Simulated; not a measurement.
**WSe2 (1H monolayer in a 20 A cell): relaxing the atoms and phonons**

Aim: for WSe2 (1H monolayer in a 20 A cell), 2 runs in a chain (relaxing the atoms and phonons).

Computed with an electronic-structure code (DFT PBE, scalar-relativistic, plane waves, PAW, unless a step's input says otherwise).

### 1 The starting structure

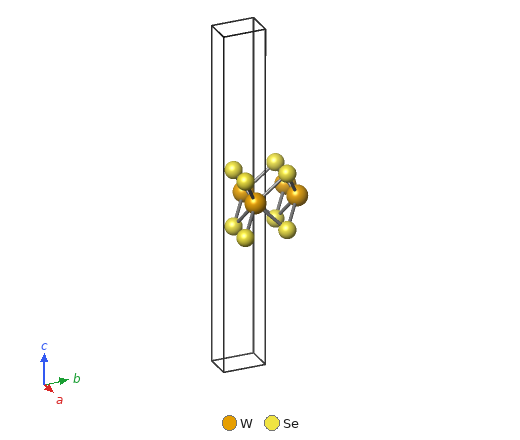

The starting structure, seen slightly off an axis (tungsten amber, selenium yellow). 2×2×1 cells are drawn.

As a file:

```cif
data_structure
_symmetry_space_group_name_H-M 'P-6m2'
_symmetry_Int_Tables_number 187
_cell_length_a 3.2890
_cell_length_b 3.2890
_cell_length_c 20.0000
_cell_angle_alpha 90.000
_cell_angle_beta 90.000
_cell_angle_gamma 120.000
_cell_volume 187.36
loop_
_atom_site_label
_atom_site_type_symbol
_atom_site_symmetry_multiplicity
_atom_site_Wyckoff_symbol
_atom_site_fract_x
_atom_site_fract_y
_atom_site_fract_z
_atom_site_occupancy
W1 W 1 b 0.00000 0.00000 0.50000 1
Se1 Se 2 h 0.33333 0.66667 0.58400 1
```

### 2 Relaxing the atoms: WSe2 (1H monolayer in a 20 A cell), no spin

input.yaml

```yaml
crystal:
  lattice:
    - [3.289, 0.0, 0.0]
    - [-1.6445, 2.848357553, 0.0]
    - [0.0, 0.0, 20.0]
  atoms:
    - { symbol: W, position: [0.3333333333, 0.6666666667, 0.5] }
    - { symbol: Se, position: [0.6666666667, 0.3333333333, 0.584] }
    - { symbol: Se, position: [0.6666666667, 0.3333333333, 0.416] }
scf:
  occupations: { method: fixed }
output:
  forces: true
  stress: true
  eigenvalues: true
  write_density: true
  write_potential: true
  elf: true
  volumetric_format: npy
hamiltonian:
  xc: pbe
basis:
  ecutwfc: 440
kpoints:
  mp_grid: { grid: [12, 12, 1] }
relax:
  f_tol: 0.001
  max_steps: 40
```

Command:

```sh
$ dft run input.yaml --threads 8 --pin off --max-ram 24576MiB --backend cpu --events-out ev --progress --plain --runs-dir out
```

Standard output:

```text
Warning: output.stress: scf.convergence.dr2_threshold = 1e-9 eV (the default of a walk held to its f_tol) is looser than the 3e-10 eV advised for a printed stress (1e-10 eV for each atom of the cell: 3). What an SCF threshold leaves in a stress goes as its square root, and in the free energy as the threshold itself, and one threshold admits the most on a small cell: of the crystals measured, under no hybrid functional and no lock of the moments, on runs that ended without the residual-converged pass, on stresses that held no estimate of that error, the worst erred by over 100 MPa in a component at 1e-7 eV an atom and by under 5 at 1e-10. Every solve of this run answers to scf.convergence.dr2_threshold, and the tensor of one is reported: a single SCF on the reported geometry and on this run's grids (its basis.xc_grid and basis.ecutrho_ratio typed), with scf.convergence.dr2_threshold at 3e-10 eV or tighter, prints it and tightens no other solve. Else set scf.convergence.dr2_threshold to 3e-10 eV or tighter. The threshold is an SCF's pass mark: one that does not reach it within its budget of iterations ends unconverged, or closes short of it on a stop that the run arms, and scf.convergence.dr2_threshold's page says what that costs each kind of run
Warning: RAYON_NUM_THREADS=8 ignored (pool sized by the plan → 8); use --threads N
Engine: dft, aarch64-unknown-linux-gnu
Pseudopotentials: kind: paw
Pseudopotential: W, paw, valence charge 14, recommended cutoff 420 eV (normal), W.paw
Pseudopotential: Se, paw, valence charge 16, recommended cutoff 420 eV (normal), Se.paw
Functional definition: PBE
  parameter kappa = 0.804
  parameter beta = 0.06672455060314922
  exchange = pbe_x(kappa = kappa, mu = beta*pi^2/3)
  correlation = pbe_c(beta = beta)
Crystal: 3 atoms, lattice volume = 187.365 Å³
Basis set: ecut = 440 eV, 3969 PW (Γ), exchange–correlation on 48×48×288 points (8 copies of the dense FFT grid, shifted against one another)
Bands: 28, of which v1, the nominal top of the filled ones, is band 23 counted from 1 (22 counted from 0)
Symmetry: 12 space group operations
Space group: P-6m2 (ITA 187), of the structure as read, at distance tolerance 5.7e-5 Å
k-points: 19 of 144 (time reversal used)
Non-local potential: W, projectors of the file, l = 0: 3, l = 1: 2, l = 2: 2, l = 3: 1
Non-local potential: Se, projectors of the file, l = 0: 2, l = 1: 2, l = 2: 3, l = 3: 1
PAW form: soft (Blöchl's): semilocal exchange-correlation on the pseudo side does not see the compensation charge
PAW one-centre angular grid: W, 590 points (default); XC on 64 Gauss nodes
PAW one-centre angular grid: Se, 590 points (default); XC on 64 Gauss nodes
Initial density: superposition of atomic densities (neutral atoms: chi_scale 0, normalization atom), corrected by the library's trained network
Initial wavefunctions: pseudopotential atomic-orbital guess
Functional: x = pbe(κ = 0.804, μ = 0.2195149727645171), c = pbe(β = 0.06672455060314922)
SCF iter   1: F=—  HF=-21324.644028 eV  |F-HF|=—  |Δ(HF+E_count)|=         —  Δρ=2.69e-3  dr2=5.13e-3  ethr=1.77e-3  ⟨swp⟩=5.2  Hψ=2034  notcnv=0  defer=44
preconditioner: auto → none  [insulator: Δε(μ)=1.664 eV  Ē_g=8.806 eV  n_scr=12 (ndim 8)  ℏωp=11.5 eV  f_vac=0.661  ε∞_Penn≈2.7]
SCF iter   2: F=—  HF=-21324.648908 eV  |F-HF|=—  |Δ(HF+E_count)|=   4.88e-3  Δρ=1.58e-3  dr2=6.57e-3  ethr=1.12e-5  ⟨swp⟩=3.0  Hψ=1050  notcnv=0  defer=57
SCF iter   3: F=—  HF=-21324.650697 eV  |F-HF|=—  |Δ(HF+E_count)|=   1.79e-3  Δρ=1.37e-3  dr2=8.95e-3  ethr=1.12e-5  ⟨swp⟩=3.0  Hψ=721  notcnv=0  defer=57
SCF iter   4: F=—  HF=-21324.650113 eV  |F-HF|=—  |Δ(HF+E_count)|=   5.84e-4  Δρ=6.02e-4  dr2=1.77e-4  ethr=1.12e-5  ⟨swp⟩=2.0  Hψ=680  notcnv=0  defer=57
SCF iter   5: F=—  HF=-21324.650574 eV  |F-HF|=—  |Δ(HF+E_count)|=   4.61e-4  Δρ=4.47e-5  dr2=4.24e-6  ethr=3.86e-7  ⟨swp⟩=2.2  Hψ=789  notcnv=0  defer=57
SCF iter   6: F=—  HF=-21324.650550 eV  |F-HF|=—  |Δ(HF+E_count)|=   2.38e-5  Δρ=1.28e-5  dr2=2.15e-7  ethr=9.21e-9  ⟨swp⟩=2.8  Hψ=1052  notcnv=0  defer=35
iter 7 did not close the SCF: its close was put off until two iterations running show no level that it waits for move by more than its bar (scf_convergence_deferred on its scf_iter line)
SCF iter   7: F=-21324.650551 eV  HF=-21324.650551 eV  |F-HF|=7.85e-8  |Δ(HF+E_count)|=   1.69e-7  Δρ=3.11e-6  dr2=1.49e-8  ethr=2.17e-10  ⟨swp⟩=20.4  Hψ=4779  notcnv=0
iter 8 did not close the SCF: its close was put off until two iterations running show no level that it waits for move by more than its bar (scf_convergence_deferred on its scf_iter line)
SCF iter   8: F=-21324.650551 eV  HF=-21324.650551 eV  |F-HF|=1.30e-8  |Δ(HF+E_count)|=   7.26e-8  Δρ=6.62e-7  dr2=4.54e-10  ethr=3.23e-11  ⟨swp⟩=9.4  Hψ=3423  notcnv=0
SCF iter   9: F=-21324.650551 eV  HF=-21324.650551 eV  |F-HF|=3.20e-10  |Δ(HF+E_count)|=   1.29e-8  Δρ=8.21e-8  dr2=1.05e-11  ethr=1.00e-12  ⟨swp⟩=8.0  Hψ=3135  notcnv=0
SCF 1 converged in 9 iterations: F = -21324.650551 eV  dr2 = 1.05e-11
relax step   1: F+E_penalty+E_count = -21324.65055065 eV  Δ(F+E_penalty+E_count) = +0.000e0 eV  max|allowed force component| = 1.709e-1 eV/Å  Δτ_max = 0.0000 Å  (9 SCF iters, accepted)
Initial density: handed on by an earlier stage of this run
Initial wavefunctions: those handed on with the density
iter 1 solved again at ethr=8.59e-6 eV; its pass at ethr=3.10e-3 eV (dr2=3.95e-3 eV) is discarded
SCF iter   1: F=—  HF=-21324.650116 eV  |F-HF|=—  |Δ(HF+E_count)|=         —  Δρ=1.08e-3  dr2=3.59e-3  ethr=8.59e-6  ⟨swp⟩=2.0  Hψ=1747  notcnv=0  defer=57
preconditioner: auto → none  [insulator: Δε(μ)=1.588 eV  Ē_g=8.734 eV  n_scr=12 (ndim 8)  ℏωp=11.5 eV  f_vac=0.659  ε∞_Penn≈2.7]
SCF iter   2: F=—  HF=-21324.651371 eV  |F-HF|=—  |Δ(HF+E_count)|=   1.25e-3  Δρ=1.35e-3  dr2=1.36e-2  ethr=7.81e-6  ⟨swp⟩=3.0  Hψ=799  notcnv=0  defer=57  recentre
SCF iter   3: F=—  HF=-21324.649624 eV  |F-HF|=—  |Δ(HF+E_count)|=   1.75e-3  Δρ=5.74e-4  dr2=8.95e-4  ethr=7.81e-6  ⟨swp⟩=3.0  Hψ=717  notcnv=0  defer=57
SCF iter   4: F=—  HF=-21324.649484 eV  |F-HF|=—  |Δ(HF+E_count)|=   1.40e-4  Δρ=1.21e-4  dr2=1.06e-5  ethr=1.95e-6  ⟨swp⟩=2.1  Hψ=666  notcnv=0  defer=56
SCF iter   5: F=-21324.649487 eV  HF=-21324.649487 eV  |F-HF|=1.01e-7  |Δ(HF+E_count)|=   3.06e-6  Δρ=3.03e-5  dr2=8.97e-7  ethr=3.97e-9  ⟨swp⟩=20.5  Hψ=5632  notcnv=0
SCF 2 converged in 5 iterations: F = -21324.649487 eV  dr2 = 8.97e-7
relax step   2: F+E_penalty+E_count = -21324.64948714 eV  Δ(F+E_penalty+E_count) = +1.064e-3 eV  max|allowed force component| = 2.142e-1 eV/Å  Δτ_max = 0.0227 Å  (5 SCF iters, dr2 threshold 1.83e-6 eV, rejected (line search))
SCF iter   1: F=—  HF=-21324.652471 eV  |F-HF|=—  |Δ(HF+E_count)|=         —  Δρ=5.96e-4  dr2=1.09e-3  ethr=2.52e-5  ⟨swp⟩=3.0  Hψ=1063  notcnv=0  defer=57
preconditioner: auto → none  [insulator: Δε(μ)=1.637 eV  Ē_g=8.767 eV  n_scr=12 (ndim 8)  ℏωp=11.5 eV  f_vac=0.661  ε∞_Penn≈2.7]
SCF iter   2: F=—  HF=-21324.652792 eV  |F-HF|=—  |Δ(HF+E_count)|=   3.21e-4  Δρ=7.19e-4  dr2=3.81e-3  ethr=2.37e-6  ⟨swp⟩=2.6  Hψ=921  notcnv=0  defer=57
SCF iter   3: F=—  HF=-21324.652292 eV  |F-HF|=—  |Δ(HF+E_count)|=   5.00e-4  Δρ=2.26e-4  dr2=2.82e-4  ethr=2.37e-6  ⟨swp⟩=2.0  Hψ=684  notcnv=0  defer=57
SCF iter   4: F=—  HF=-21324.652254 eV  |F-HF|=—  |Δ(HF+E_count)|=   3.77e-5  Δρ=6.47e-5  dr2=6.29e-6  ethr=6.12e-7  ⟨swp⟩=2.0  Hψ=637  notcnv=0  defer=42
SCF iter   5: F=—  HF=-21324.652234 eV  |F-HF|=—  |Δ(HF+E_count)|=   1.95e-5  Δρ=1.81e-5  dr2=6.14e-7  ethr=1.37e-8  ⟨swp⟩=2.0  Hψ=680  notcnv=0  defer=32
SCF iter   6: F=-21324.652235 eV  HF=-21324.652235 eV  |F-HF|=2.26e-9  |Δ(HF+E_count)|=   8.82e-8  Δρ=2.84e-6  dr2=1.06e-8  ethr=2.17e-10  ⟨swp⟩=18.3  Hψ=4442  notcnv=0
SCF 3 converged in 6 iterations: F = -21324.652235 eV  dr2 = 1.06e-8
  Residual-converged pass: ⟨swp⟩=1.1  Hψ=610  notcnv=0  max |occ|·‖R‖ = 7.0e-9 eV (tolerance 1.0e-8 eV)  dr2=1.06e-8  dr2_onsite=2.69e-9  max |Δocc| = 0.0e0
relax step   3: F+E_penalty+E_count = -21324.65223455 eV  Δ(F+E_penalty+E_count) = -1.684e-3 eV  max|allowed force component| = 2.024e-3 eV/Å  Δτ_max = 0.0098 Å  (6 SCF iters, dr2 threshold 1.00e-7 eV, accepted)
SCF iter   1: F=—  HF=-21324.652245 eV  |F-HF|=—  |Δ(HF+E_count)|=         —  Δρ=6.32e-6  dr2=1.44e-7  ethr=2.47e-9  ⟨swp⟩=2.0  Hψ=983  notcnv=0
preconditioner: auto → none  [insulator: Δε(μ)=1.635 eV  Ē_g=8.771 eV  n_scr=12 (ndim 8)  ℏωp=11.5 eV  f_vac=0.661  ε∞_Penn≈2.7]
SCF iter   2: F=—  HF=-21324.652235 eV  |F-HF|=—  |Δ(HF+E_count)|=   9.82e-6  Δρ=8.49e-6  dr2=5.62e-7  ethr=3.14e-10  ⟨swp⟩=2.6  Hψ=882  notcnv=0
SCF iter   3: F=—  HF=-21324.652235 eV  |F-HF|=—  |Δ(HF+E_count)|=   7.54e-8  Δρ=2.23e-6  dr2=2.67e-8  ethr=3.14e-10  ⟨swp⟩=2.0  Hψ=647  notcnv=0
SCF iter   4: F=-21324.652235 eV  HF=-21324.652235 eV  |F-HF|=2.29e-10  |Δ(HF+E_count)|=   3.57e-9  Δρ=4.56e-7  dr2=4.96e-10  ethr=2.17e-12  ⟨swp⟩=10.3  Hψ=3626  notcnv=0
SCF 4 converged in 4 iterations: F = -21324.652235 eV  dr2 = 4.96e-10
relax step   4: F+E_penalty+E_count = -21324.65223478 eV  Δ(F+E_penalty+E_count) = -2.304e-7 eV  max|allowed force component| = 2.532e-4 eV/Å  Δτ_max = 0.0001 Å  (4 SCF iters, accepted)
SCF converged after 4 iterations
Free energy (F): -21324.652235 eV
Harris-Foulkes:  -21324.652235 eV  (|F-HF|=2.29e-10)
Internal energy: -21324.652235 eV  (E = F + TS)
E sigma→0 (E₀):  -21324.652235 eV
Fermi energy:    0.697127 eV
--- Per-component energies (eV) ---
  E_band       = -1390.674954
  E_kinetic    = 688.517499
  E_local      = -42683.265528  (includes V_loc(G=0)·N_el)
  E_nonlocal   = -1189.890214
  E_hartree    = 20959.047456
  E_xc         = -476.006647
  E_vxc        = -436.048623  (∫ρ·V_xc dr)
  E_paw        = -12385.601415  (= ΣΔE_a)
  E_vpaw       = 311.916238  (= ΣTr[D̂ρ^β])
  E_aug_tail   = -0.001119  (compensation charges beyond the density's cutoff)
  E_ewald      = 13762.547732
  E_smearing   = -0.000000  (= −TS)
  E_closure    = -0.000000  (closes the sum)
  Σ components = -21324.652235   (vs F -21324.652235, Δ=0.00e0)
--- Forces (eV/Å), atoms counted from 1 ---
  atom   1  W      0.00000000     0.00000000     0.00000000
  atom   2  Se    -0.00000000    -0.00000000    -0.00025321
  atom   3  Se     0.00000000    -0.00000000     0.00025321
  max |Σ_I F_I| component: 1.62e-17 eV/Å
--- Stress (GPa, compression-positive) ---
        0.694395       0.000000       0.000000
        0.000000       0.694395       0.000000
        0.000000       0.000000      -0.000813
  P = ⅓ Tr σ = 0.4627 GPa (4.627 kbar)
--- Band table (eV; the first three rows and the last of 19) ---
  k-point 0: bands = ["-73.2784", "-46.8407", "-46.8407", "-46.8402", "-46.8402", "-46.8090", "-46.8090", "-46.8080", "-46.8080", "-46.7963", "-46.7944", "-37.5610", "-37.4243", "-37.4243", "-14.0843", "-12.8671", "-5.5273", "-1.5780", "-1.5780", "-1.5718", "-0.4577", "-0.4577", "0.2610", "3.6715", "3.6715", "3.8124", "3.8124", "4.9314"]
  k-point 1: bands = ["-73.2778", "-46.8406", "-46.8404", "-46.8402", "-46.8399", "-46.8091", "-46.8091", "-46.8082", "-46.8080", "-46.7962", "-46.7943", "-37.5578", "-37.4401", "-37.4280", "-13.9800", "-12.8133", "-5.3917", "-1.8954", "-1.7827", "-1.4763", "-0.6360", "-0.4522", "0.2380", "3.3524", "3.4281", "3.6778", "3.8498", "5.2463"]
  k-point 2: bands = ["-73.2759", "-46.8405", "-46.8404", "-46.8396", "-46.8391", "-46.8093", "-46.8092", "-46.8086", "-46.8081", "-46.7958", "-46.7939", "-37.5490", "-37.4830", "-37.4380", "-13.6807", "-12.6591", "-5.0152", "-2.6619", "-2.2775", "-1.1957", "-1.0525", "-0.6439", "0.0842", "2.7540", "3.2322", "3.3757", "4.2460", "5.6966"]
  k-point 18: bands = ["-73.2669", "-46.8389", "-46.8377", "-46.8377", "-46.8375", "-46.8109", "-46.8102", "-46.8092", "-46.8090", "-46.7941", "-46.7919", "-37.5981", "-37.5729", "-37.5069", "-11.7841", "-11.6975", "-4.6762", "-4.5626", "-3.6675", "-3.0368", "-2.6301", "-1.7124", "0.6971", "2.3690", "3.4495", "4.1934", "5.6586", "6.4239"]
--- Relaxed structure (4 steps of the walk, 3 accepted, 0 SCFs on fresh bases) ---
  F+E_penalty+E_count = -21324.65223478 eV   max|allowed force component| = 2.532e-4 eV/Å
  atoms:
    - { symbol: W, position: [0.3333333333333333, 0.6666666666666666, 0.5] }
    - { symbol: Se, position: [0.6666666666666666, 0.3333333333333333, 0.584495676234422] }
    - { symbol: Se, position: [0.6666666666666666, 0.3333333333333333, 0.41550432376557805] }
```

It took 6.7 s on 8 threads of Arm Neoverse V1, shared host; peak memory 0.65 GiB.

Step by step:

| step | energy from step 1 (eV/cell) | largest force component (eV/Å) |
| --- | --- | --- |
| 1 | 0.0000 | 0.1709 |
| 2 | 0.0011 | 0.2142 |
| 3 | -0.0017 | 0.0020 |
| 4 | -0.0017 | 0.0003 |

Step 1 is the start. Step 2 was tried and not accepted.

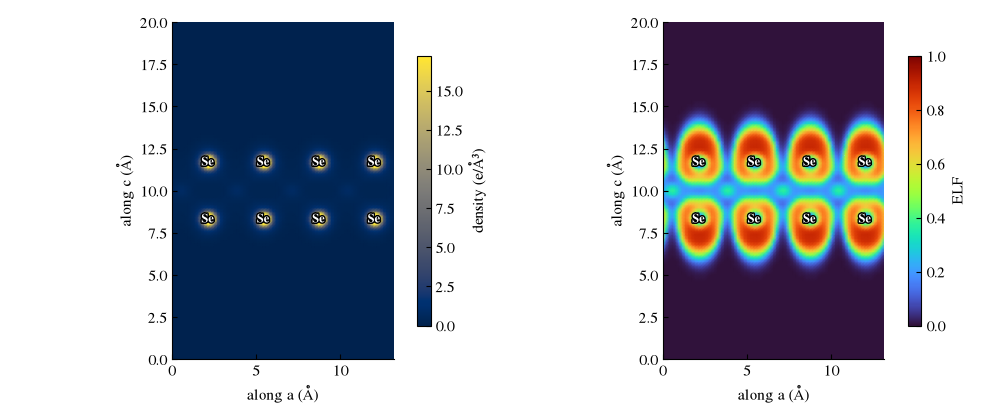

Density (left) and ELF (right) in a lattice plane of the grid's cell (edges 3.29 and 20.00 Å, at 0.333 of the third edge), which holds Se. Only atoms in the plane are labelled; the density scale stops at 17.22 e/Å³. Both are smooth fields of the valence electrons: close to the nuclei they are not physical.

The highest ELF values outside the cores: 0.89 beside Se, off the lines to its neighbours, 0.9 Å from Se; 0.79 on the Se–W line, 0.8 Å from Se; 0.51 between the atoms, 1.9 Å from W.

(Continued in part 2 of 2.)
